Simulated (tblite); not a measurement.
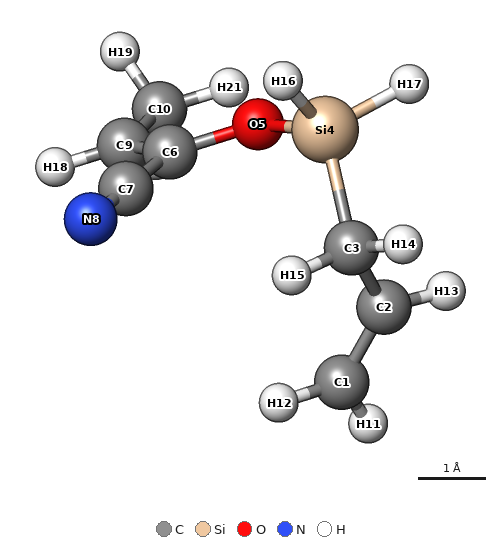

Fig. 1: The structure as given in the input (ball-and-stick view, seen at a tilt; atoms are numbered from 1 in the order of the input).

**Run report: C7H11NOSi, geometry relaxation**

C7H11NOSi, computed with GFN2-xTB geometry optimisation, gas phase (tblite 0.8.0).

It belongs to a series of runs on one base structure; here: H on Si replaced by allyl.

The input:
```
{"job": {"kind": "relax", "xc": "GFN2-xTB", "basis": "xTB"}, "charge": 0, "multiplicity": 1}
C      2.649900    -0.665400     1.205500
C      2.549200     0.039400     0.056300
C      1.883000     1.370300    -0.044700
Si     0.397300     1.434000    -1.218900
O     -0.720600     0.220900    -0.934200
C     -1.499700     0.095400     0.206800
C     -1.424000     1.037200     1.292100
N     -1.348500     1.796100     2.177100
C     -2.337600    -0.947700     0.310800
C     -2.544400    -2.011500    -0.716200
H      3.153300    -1.620100     1.233700
H      2.206500    -0.303200     2.136900
H      3.014700    -0.369200    -0.821700
H      2.617800     2.102700    -0.400500
H      1.546600     1.727400     0.942800
H     -0.281000     2.745600    -1.104000
H      0.886600     1.294100    -2.603600
H     -2.954400    -1.057700     1.205400
H     -3.585700    -2.017000    -1.040000
H     -2.302100    -2.987000    -0.282800
H     -1.915700    -1.867400    -1.601300
```

The first line tells a small driver script what to run in tblite; the rest is the geometry in Å.

Hardware: 1 CPU thread, shared host.

Run as:
```bash
OMP_NUM_THREADS=1 python <driver script> task.json out
```

Output:
```
step      E/eV     max force
  0    -796.20910    2.612
  1    -796.16920    6.806
  2    -796.30889    1.482
  3    -796.32827    1.563
  4    -796.35948    0.446
  5    -796.37719    0.419
  6    -796.38976    0.427
  7    -796.40362    0.384
  8    -796.41650    0.376
  9    -796.42829    0.251
 10    -796.43557    0.214
 11    -796.44020    0.160
 12    -796.44386    0.150
 13    -796.44729    0.171
 14    -796.44941    0.127
 15    -796.45069    0.086
 16    -796.45181    0.090
 17    -796.45299    0.104
 18    -796.45421    0.087
 19    -796.45541    0.095
 20    -796.45660    0.086
 21    -796.45773    0.107
 22    -796.45864    0.077
 23    -796.45931    0.061
 24    -796.45993    0.073
 25    -796.46058    0.084
 26    -796.46129    0.085
 27    -796.46203    0.054
 28    -796.46279    0.054
 29    -796.46355    0.059
 30    -796.46429    0.072
 31    -796.46498    0.058
 32    -796.46568    0.061
 33    -796.46645    0.061
 34    -796.46720    0.068
 35    -796.46782    0.058
 36    -796.46832    0.062
 37    -796.46886    0.057
 38    -796.46951    0.069
 39    -796.47011    0.059
 40    -796.47053    0.046
 41    -796.47081    0.044
 42    -796.47106    0.043
 43    -796.47132    0.043
 44    -796.47159    0.040
 45    -796.47188    0.046
 46    -796.47226    0.049
 47    -796.47272    0.061
 48    -796.47317    0.048
 49    -796.47351    0.036
 50    -796.47378    0.033
 51    -796.47406    0.045
 52    -796.47438    0.048
 53    -796.47470    0.049
 54    -796.47505    0.057
 55    -796.47552    0.063
 56    -796.47619    0.067
 57    -796.47689    0.070
 58    -796.47736    0.052
 59    -796.47764    0.041
 60    -796.47788    0.041
 61    -796.47821    0.057
 62    -796.47869    0.079
 63    -796.47925    0.083
 64    -796.47986    0.068
 65    -796.48060    0.072
 66    -796.48152    0.079
 67    -796.48230    0.067
 68    -796.48261    0.160
 69    -796.48316    0.058
 70    -796.48347    0.033
 71    -796.48387    0.070
 72    -796.48424    0.097
 73    -796.48475    0.094
 74    -796.48524    0.066
 75    -796.48573    0.044
 76    -796.48614    0.043
 77    -796.48645    0.051
 78    -796.48669    0.054
 79    -796.48693    0.036
 80    -796.48718    0.038
 81    -796.48743    0.060
 82    -796.48768    0.044
 83    -796.48789    0.036
 84    -796.48808    0.028
 85    -796.48829    0.036
 86    -796.48851    0.056
 87    -796.48872    0.040
 88    -796.48891    0.044
 89    -796.48914    0.044
 90    -796.48944    0.038
 91    -796.48974    0.042
 92    -796.48992    0.024
 93    -796.49000    0.019
 94    -796.49005    0.017
 95    -796.49010    0.016
 96    -796.49017    0.019
 97    -796.49022    0.017
 98    -796.49026    0.015
 99    -796.49030    0.015
100    -796.49037    0.018
101    -796.49045    0.021
102    -796.49053    0.018
103    -796.49058    0.021
104    -796.49062    0.028
105    -796.49065    0.089
106    -796.49072    0.019
107    -796.49079    0.034
108    -796.49085    0.042
109    -796.49089    0.028
110    -796.49096    0.020
111    -796.49103    0.045
112    -796.49112    0.044
113    -796.49121    0.026
114    -796.49134    0.031
115    -796.49157    0.069
116    -796.49188    0.097
117    -796.49220    0.075
118    -796.49242    0.037
119    -796.49257    0.032
120    -796.49271    0.052
121    -796.49286    0.054
122    -796.49297    0.025
123    -796.49306    0.031
124    -796.49315    0.045
125    -796.49323    0.049
126    -796.49329    0.030
127    -796.49333    0.016
128    -796.49336    0.028
129    -796.49345    0.061
130    -796.49359    0.087
131    -796.49380    0.085
132    -796.49401    0.048
133    -796.49418    0.029
134    -796.49432    0.053
135    -796.49445    0.062
136    -796.49458    0.035
137    -796.49471    0.018
138    -796.49478    0.031
139    -796.49483    0.029
140    -796.49486    0.011
141    -796.49489    0.011
142    -796.49491    0.021
143    -796.49493    0.017
144    -796.49495    0.010
145    -796.49496    0.009
```

Trajectory as extended XYZ (Å, eV, eV/Å), 5 of the 146 frames kept, from step=0 to step=145:
```
21
Properties=species:S:1:pos:R:3:forces:R:3 step=0 energy=-796.20910
C     2.6499   -0.6654    1.2055   -0.3870   0.9210  -1.0610
C     2.5492    0.0394    0.0563    0.0590  -0.7480   1.9230
C     1.8830    1.3703   -0.0447    0.1330   0.2040   0.3140
Si    0.3973    1.4340   -1.2189   -0.5140  -0.0470  -0.4070
O    -0.7206    0.2209   -0.9342    0.2350   0.9240   0.7850
C    -1.4997    0.0954    0.2068    0.2930  -0.0040  -0.3060
C    -1.4240    1.0372    1.2921    0.3520   1.1500   1.0530
N    -1.3485    1.7961    2.1771   -0.2050  -1.7100  -1.9640
C    -2.3376   -0.9477    0.3108   -0.3570  -0.1580   0.2140
C    -2.5444   -2.0115   -0.7162    0.3270   0.0410  -0.1820
H     3.1533   -1.6201    1.2337   -0.0850   0.1310   0.0470
H     2.2065   -0.3032    2.1369    0.2290  -0.1850  -0.4430
H     3.0147   -0.3692   -0.8217   -0.0210   0.0940  -0.3010
H     2.6178    2.1027   -0.4005   -0.1010  -0.0970   0.0090
H     1.5466    1.7274    0.9428    0.2440  -0.2730  -0.1470
H    -0.2810    2.7456   -1.1040    0.0920  -0.2630   0.0720
H     0.8866    1.2941   -2.6036   -0.3630  -0.3280   0.2730
H    -2.9544   -1.0577    1.2054    0.2670   0.1800  -0.2110
H    -3.5857   -2.0170   -1.0400    0.0150  -0.0640   0.1060
H    -2.3021   -2.9870   -0.2828   -0.1420   0.1250  -0.0500
H    -1.9157   -1.8674   -1.6013   -0.0710   0.1070   0.2760
21
Properties=species:S:1:pos:R:3:forces:R:3 step=36 energy=-796.46832
C     2.5489   -0.6617    1.1614    0.0090   0.0110   0.0290
C     2.5280    0.0869    0.0742   -0.0170  -0.0190  -0.0230
C     1.9034    1.4364   -0.0146    0.0020   0.0010  -0.0050
Si    0.4041    1.4381   -1.1965   -0.0050  -0.0090  -0.0220
O    -0.6889    0.2759   -0.8362   -0.0010   0.0060   0.0190
C    -1.4750    0.0645    0.2466   -0.0030   0.0120   0.0070
C    -1.3852    0.9919    1.3160    0.0150   0.0160  -0.0260
N    -1.2937    1.7649    2.1587   -0.0090  -0.0290   0.0240
C    -2.3288   -0.9672    0.3271    0.0090   0.0130   0.0030
C    -2.5010   -1.9906   -0.7387    0.0140   0.0210   0.0120
H     2.9983   -1.6400    1.1750   -0.0040   0.0010   0.0090
H     2.1304   -0.3120    2.0907   -0.0450  -0.0250   0.0340
H     2.9653   -0.2847   -0.8432    0.0120   0.0120  -0.0350
H     2.6384    2.1475   -0.3938    0.0040   0.0150  -0.0010
H     1.6041    1.7720    0.9802    0.0080   0.0040   0.0070
H    -0.2088    2.7667   -1.1916   -0.0220  -0.0030   0.0230
H     0.7319    0.9515   -2.5268    0.0130  -0.0220  -0.0540
H    -2.9303   -1.0616    1.2200    0.0120  -0.0200  -0.0130
H    -3.5361   -2.0071   -1.0817    0.0220   0.0040   0.0130
H    -2.2671   -2.9817   -0.3488   -0.0080   0.0180   0.0010
H    -1.8468   -1.7730   -1.5786   -0.0080  -0.0070  -0.0050
21
Properties=species:S:1:pos:R:3:forces:R:3 step=72 energy=-796.48424
C     2.3057   -0.6678    1.1324   -0.0310   0.0500  -0.0700
C     2.5063    0.1169    0.0869    0.0170  -0.0460   0.0840
C     1.9067    1.4721   -0.0682   -0.0080   0.0010  -0.0020
Si    0.4170    1.4489   -1.2641   -0.0280  -0.0100  -0.0150
O    -0.6844    0.3194   -0.8406    0.0050  -0.0090   0.0000
C    -1.3963    0.0616    0.2812    0.0060   0.0130  -0.0110
C    -1.2555    0.9308    1.3937    0.0190   0.0040  -0.0010
N    -1.1388    1.6289    2.2969    0.0020  -0.0200  -0.0370
C    -2.2299   -0.9861    0.3696    0.0070   0.0020   0.0080
C    -2.4507   -1.9708   -0.7222    0.0010   0.0020   0.0010
H     2.7482   -1.6461    1.2128   -0.0120   0.0040  -0.0120
H     1.6841   -0.3529    1.9561    0.0170  -0.0150   0.0160
H     3.1305   -0.2162   -0.7328   -0.0230  -0.0050  -0.0010
H     2.6602    2.1643   -0.4432   -0.0050   0.0120  -0.0040
H     1.5760    1.8367    0.9064    0.0030   0.0210   0.0060
H    -0.1929    2.7815   -1.2966    0.0110  -0.0320   0.0110
H     0.7249    0.9047   -2.5804    0.0070   0.0150   0.0170
H    -2.7770   -1.1320    1.2897    0.0120   0.0070   0.0070
H    -3.4938   -1.9538   -1.0373   -0.0160  -0.0030   0.0060
H    -2.2309   -2.9762   -0.3647   -0.0020  -0.0120  -0.0030
H    -1.8183   -1.7468   -1.5762    0.0170   0.0200  -0.0010
21
Properties=species:S:1:pos:R:3:forces:R:3 step=109 energy=-796.49089
C     2.1745   -0.6597    1.1352    0.0040   0.0060  -0.0100
C     2.4500    0.1247    0.1080   -0.0080  -0.0030   0.0070
C     1.8993    1.4983   -0.0673   -0.0020   0.0040   0.0050
Si    0.4219    1.4669   -1.2793    0.0090   0.0060  -0.0060
O    -0.6522    0.3015   -0.8784    0.0020   0.0080  -0.0020
C    -1.3263    0.0360    0.2650    0.0060  -0.0060   0.0040
C    -1.1451    0.8988    1.3754   -0.0070  -0.0040  -0.0150
N    -1.0040    1.5986    2.2731    0.0050   0.0130   0.0240
C    -2.1595   -1.0087    0.3802   -0.0090  -0.0020  -0.0070
C    -2.4348   -1.9768   -0.7138    0.0010  -0.0050   0.0010
H     2.5686   -1.6584    1.2165    0.0010   0.0020   0.0030
H     1.5463   -0.3248    1.9455    0.0020  -0.0100   0.0090
H     3.0806   -0.2312   -0.6967   -0.0020  -0.0120   0.0040
H     2.6727    2.1670   -0.4441   -0.0020  -0.0090  -0.0140
H     1.5680    1.8867    0.8974   -0.0030   0.0090   0.0040
H    -0.2277    2.7786   -1.2860    0.0040   0.0050  -0.0040
H     0.7622    0.9558   -2.5995   -0.0100   0.0030   0.0020
H    -2.6678   -1.1580    1.3217    0.0050  -0.0020  -0.0010
H    -3.4920   -1.9494   -0.9796    0.0090  -0.0030  -0.0010
H    -2.2052   -2.9895   -0.3829    0.0020   0.0010  -0.0080
H    -1.8384   -1.7393   -1.5906   -0.0070  -0.0020   0.0050
21
Properties=species:S:1:pos:R:3:forces:R:3 step=145 energy=-796.49496
C     2.0818   -0.6327    1.2128   -0.0020   0.0020  -0.0010
C     2.3346    0.0607    0.1167    0.0000  -0.0050  -0.0010
C     1.8975    1.4672   -0.1093    0.0050   0.0020   0.0010
Si    0.3997    1.5256   -1.2950    0.0010  -0.0010   0.0040
O    -0.7052    0.3877   -0.9024    0.0000  -0.0050  -0.0040
C    -1.3060    0.0517    0.2633   -0.0020   0.0010   0.0000
C    -1.1131    0.8894    1.3906    0.0000   0.0040   0.0080
N    -0.9631    1.5712    2.3010   -0.0020  -0.0010   0.0000
C    -2.0801   -1.0375    0.3790   -0.0030   0.0010   0.0010
C    -2.3614   -1.9770   -0.7381    0.0000  -0.0010   0.0010
H     2.3964   -1.6561    1.3275   -0.0010  -0.0020  -0.0010
H     1.5556   -0.1988    2.0484   -0.0020   0.0000  -0.0050
H     2.8641   -0.4011   -0.7072   -0.0020  -0.0010  -0.0010
H     2.7177    2.0469   -0.5324    0.0060   0.0020  -0.0010
H     1.6265    1.9241    0.8442    0.0020   0.0060   0.0000
H    -0.1974    2.8613   -1.2568    0.0000  -0.0010   0.0030
H     0.6921    1.0412   -2.6369   -0.0010   0.0030   0.0000
H    -2.5307   -1.2487    1.3376   -0.0030   0.0070   0.0030
H    -3.4332   -2.0123   -0.9345    0.0020  -0.0050  -0.0030
H    -2.0428   -2.9842   -0.4704    0.0030   0.0010  -0.0020
H    -1.8420   -1.6617   -1.6387   -0.0010  -0.0070  -0.0010
```

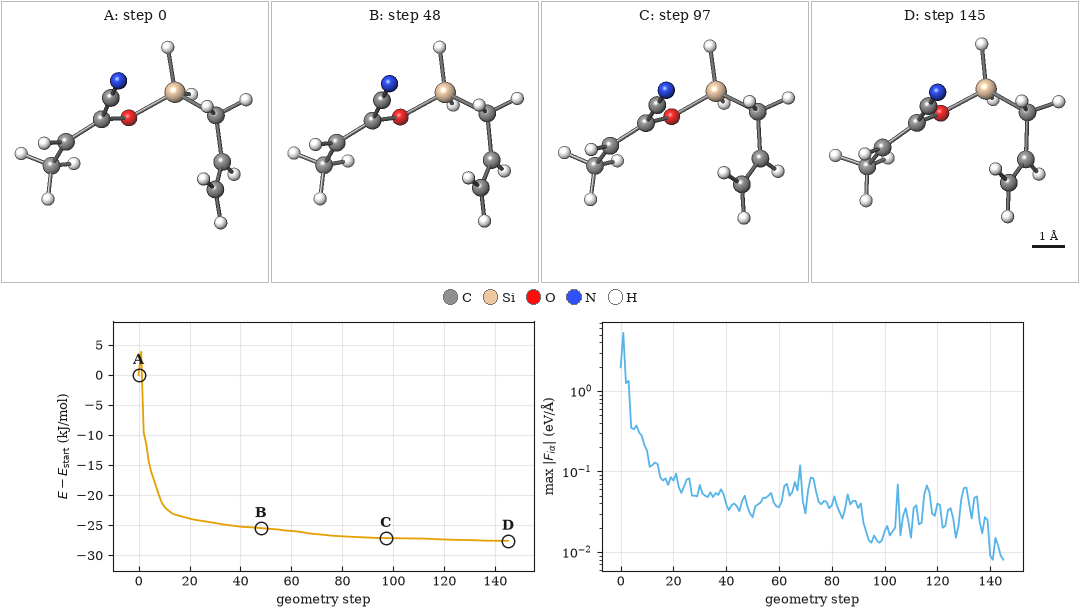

Fig. 2: Frames of the relaxation (ball-and-stick view, seen at a tilt) above the curves, on which the letters mark them (steps are counted from 0).

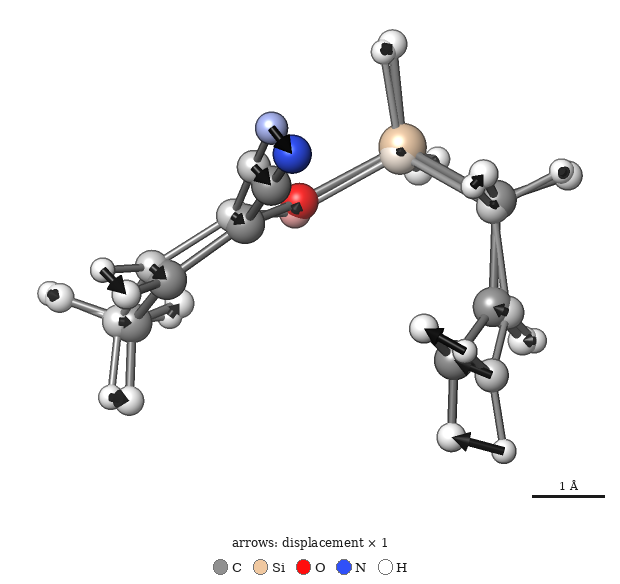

Fig. 3: Start (faint) and end (solid) with the displacements as black arrows, at true length (ball-and-stick view, seen at a tilt). The two geometries are laid on each other by the best rigid fit. The energy falls by 27.6 kJ/mol in 145 geometry steps. The largest force component goes from 2 to 0.008 eV/Å. H11 moves most after the best rigid fit: 0.76 Å. By element the largest moves are H 0.76 Å, C 0.57 Å, N 0.47 Å, O 0.17 Å, Si 0.12 Å. Among the contacts that change: Si4–O5 1.674 → 1.634 Å, O5–C6 1.387 → 1.354 Å, C1–C2 1.352 → 1.321 Å, C6–C7 1.439 → 1.418 Å. Among the angles that change: O5–Si4–H17 108.2° → 97.2°, Si4–O5–C6 125.5° → 132.8°, H16–Si4–H17 108.0° → 114.2°. (Atoms are counted from 1 in the order of the input.)

Key numbers:

```json
{"quantity": "outcome", "value": "converged"}
{"quantity": "total energy", "value": "−796.4950 eV"}
{"quantity": "wall time", "value": "1.4 s"}
{"quantity": "peak memory", "value": "0.17 GiB"}
```

Hardware used: one thread of Arm Neoverse V1. The machine was shared with other jobs.
